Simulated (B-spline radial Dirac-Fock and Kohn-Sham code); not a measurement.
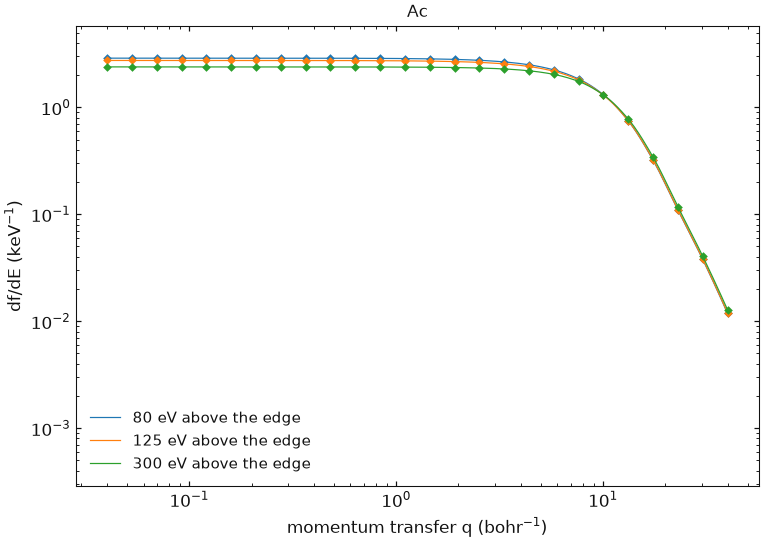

The generalised oscillator strength of one subshell against momentum transfer, at the energies in the key. System: atomic Ac, M5 (3d5/2) edge at 3219.0 eV. Computed with a B-spline radial atomic code: first Born approximation, a Dirac–Hartree–Slater potential with a Latter tail, continuum alone (no white lines).

Question: What is the optical limit 300 eV above the edge?

Answer: 2.39 keV⁻¹.
